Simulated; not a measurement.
System: I²⁺ (Z = 53, 51 electrons), configuration [Kr] 4d10 5s2 5p3 (high spin). Method: non-relativistic Kohn-Sham, exchange-only B88, spin-polarised, spherical densities, point nucleus; computed with the in-house radial solver.

```
Z 53
configuration [Kr] 4d10 5s2 5p3
relativity non-relativistic
functional b88,
spin polarised
nucleus point
```

Wanted: the radial spin density.

The curve integrates to 3 unpaired electrons, held by 5p (+3). Its largest value, 1.84 electrons/bohr, lies near r = 2.0 bohr. Regions of the opposite sign hold 0.0051 electrons in all, from the polarisation of filled shells. At the nucleus the spin density is −1.47 bohr⁻³.

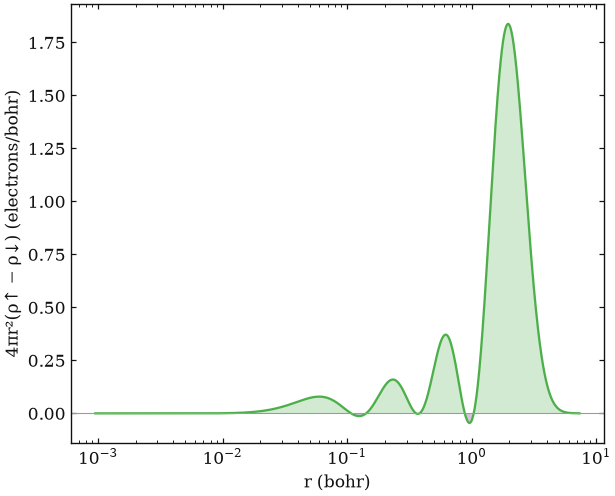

The run behind this took 0.16 s on one thread (processor not recorded).
